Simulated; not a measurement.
HfSeS (2H monolayer (Janus)), computed twice by G0W0.

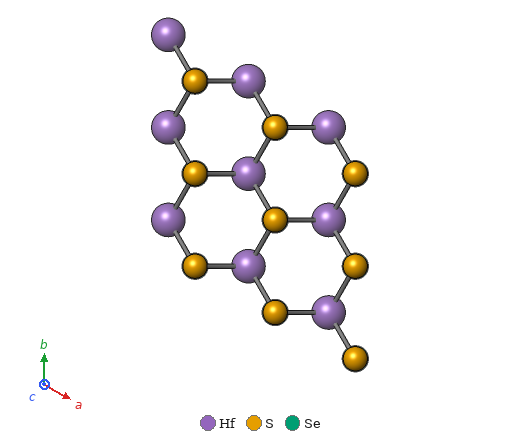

The structure (hafnium purple, sulfur orange, selenium teal). 3×3×1 cells are drawn.

The cell holds 3 atoms: 1 Hf, 1 S and 1 Se. Cell: a = 3.612 Å, b = 3.612 Å, c = 29.700 Å, α = 90.0°, β = 90.0°, γ = 120.0°. Vacuum lies along c.

```xyz
3
Lattice="3.6118 0.0000 0.0000 -1.8059 3.1279 0.0000 0.0000 0.0000 29.7000" Properties=species:S:1:pos:R:3
Hf    0.0000    2.0853   14.9664
S     1.8059    1.0426   16.4706
Se    1.8059    1.0426   13.2294
```

The structure was relaxed with PBE. The runs that relaxed it are not among those shown. Spin-orbit coupling is left out unless a run names it. PAW set soft_2, made with PBE.

The first (start PBE, 6×6×1 mesh, 207 empty bands, screening to 42 eV; 8 threads of Arm Neoverse V1, shared host) gave, on its mesh: starting gap 1.02 eV, G0W0 gap 1.80 eV, mean of 1 + 4πα/V (set by the cell height) 2.51, 39 s.

Question: The second changes empty bands from 207 to 819 and screening cutoff (eV) from 42.0 to 105.0. What does it give?

It gave: starting gap 1.02 eV, G0W0 gap 1.97 eV, mean of 1 + 4πα/V (set by the cell height) 2.48, 13 min. The G0W0 gap moves by +0.17 eV, +0.00 eV from the start and +0.17 eV from the correction. Σc changes by −0.40 eV at the valence top and −0.23 eV at the conduction bottom, and Σx − Vxc between them by +0.00 eV.

Limits: not at the basis limit; coarse mesh for a sheet; no spin-orbit coupling.

[Paths, hosts, dates, memory and timing lines, banners, echoed tables and standing remarks are left out of the program output.]

[Logs are printed without paths, hosts, clocks, repeated set-up lines and the standing remarks that a program may print on its own settings, such as how far it seeks lower states.]

[Runs of the session that timed out or met a known fault of the program may be left out.]

[Cells called generated may have been cut or substituted from an entry of the Crystallography Open Database or the Materials Project.]

[Hosts, paths, dates, database ids (printed as entryN), source tags and the programs' standing remarks are cut or masked in the printed files.]
